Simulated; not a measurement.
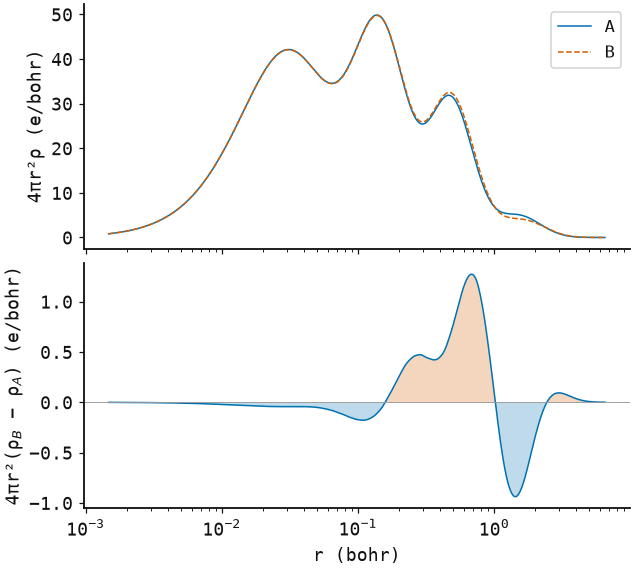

Se⁺ (Z = 34, 33 electrons) was computed in two configurations: [Ar] 3d8 4s1 4p6 (high spin); [Ar] 3d9 4p6 (high spin). All numbers are computed, not measured: scalar-relativistic Kohn-Sham, SCAN, spin-polarised, spherical densities, finite nucleus (the in-house radial solver).

The plot shows both radial densities and the radial density of run B less that of run A; on the logarithmic r axis, areas aren't charges.

### Assign A and B and describe the change of the density.

A is [Ar] 3d8 4s1 4p6 (high spin); B is [Ar] 3d9 4p6 (high spin). B holds 0.73 electrons more than A where the difference is positive (most at r = 0.68 bohr) and 0.73 electrons fewer where it is negative (most at r = 1.4 bohr), with no net change. The energy of B less that of A is −49.9 eV.

Timing: of two timed runs behind this, the shorter took 0.23 s of wall time and the longer 0.29 s, on one thread (processor not recorded).
